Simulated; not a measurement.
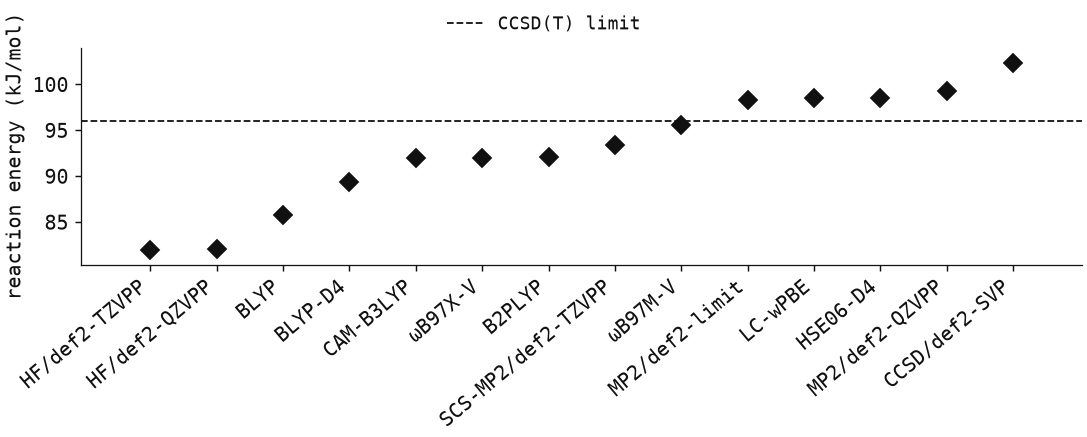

Electronic reaction energy of C₂H₉BOSi (CBC[SiH2]O) + HCl (Cl) → CH₅ClOSi (O[SiH2]CCl) + CH₅B (BC) (SMILES in brackets) at several levels (functionals in def2-TZVPP unless a basis is named), isolated molecules at PBE0-D4 triple-zeta geometries, minima by their frequencies, no zero-point or thermal terms. The line is frozen-core CCSD(T) at the basis limit (MP2 extrapolated from triple and quadruple zeta, plus CCSD(T) less MP2 in a smaller set). B2PLYP holds a correlation term that converges slowly with the basis, so part of the distance to the limit is basis error. No dispersion term is added to BLYP, CAM-B3LYP, B2PLYP and LC-wPBE. The distance of SCS-MP2/def2-TZVPP, MP2/def2-QZVPP and CCSD/def2-SVP to the limit includes basis error.

What do zero-point energy and temperature add?

Answer. Zero-point change 3.8 kJ/mol; at 298.15 K and 1 bar the CCSD(T) limit plus thermal terms gives an enthalpy of reaction of 97.0 and a free energy of 96.0 kJ/mol (harmonic PBE0-D4 modes, ideal gas).

What range do the values span, the line included?

Answer. From 82.0 kJ/mol (HF/def2-TZVPP) to 102.3 kJ/mol (CCSD/def2-SVP).

Known limits of this run: one conformer of each flexible molecule.
